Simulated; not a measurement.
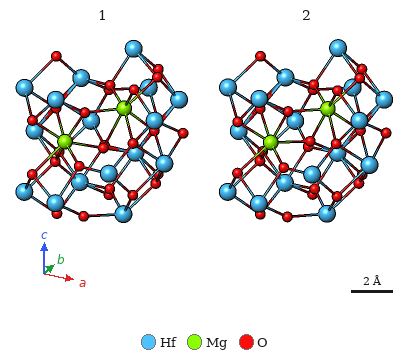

Two geometries of a defect cell of composition Hf$_{30}$Mg$_{2}$O$_{64}$, drawn at one scale. One is the start of a relaxation, the other its converged end. The picture is a ball-and-stick view of the atoms within 5.0 Å of the atom that moves most (axes of the cell of the calculation (origin shifted)), seen slightly off an axis.

All numbers below come from an electronic-structure code, DFT, PBEsol, PAW, plane waves. Set-up: plane-wave cutoff 420 eV; k-point mesh 1 × 1 × 1; mesh shifted by (0.25, 0.25, 0.25); collinear spin; atoms relaxed in a fixed cell; force threshold 0.03 eV/Å; at most 80 steps.

Q: Which of the two is the end point?

A: Structure 1 is the relaxed one. The energy falls by 1.843 eV per cell of the calculation in 13 geometry steps. Largest force component: 2.2 eV/Å at the start, 0.019 eV/Å at the end. The forces were under the threshold at step 10, but the run went on from there. An O atom moves most: 0.38 Å along [−1 0 −2]. Largest moves by element: O 0.38 Å, Mg 0.12 Å, Hf 0.10 Å. The cell stays as it was. Near-neighbour distances that change, for instance: Mg–O 2.172 → 2.617 Å, Hf–O 2.275 → 2.141 Å, Hf–Hf 3.257 → 3.389 Å, Hf–O 2.288 → 2.174 Å. Among the angles between lasting bonds that change: Hf–O–Mg 146.1° → 159.9°, Hf–O–Mg 101.7° → 110.4°, O–Mg–O 143.8° → 137.1°. The program noted that the starting moments weren't kept. The run took 24 s on 1 × NVIDIA GB200 with 8 threads of Arm Neoverse-V2, peak memory 2.2 GiB.
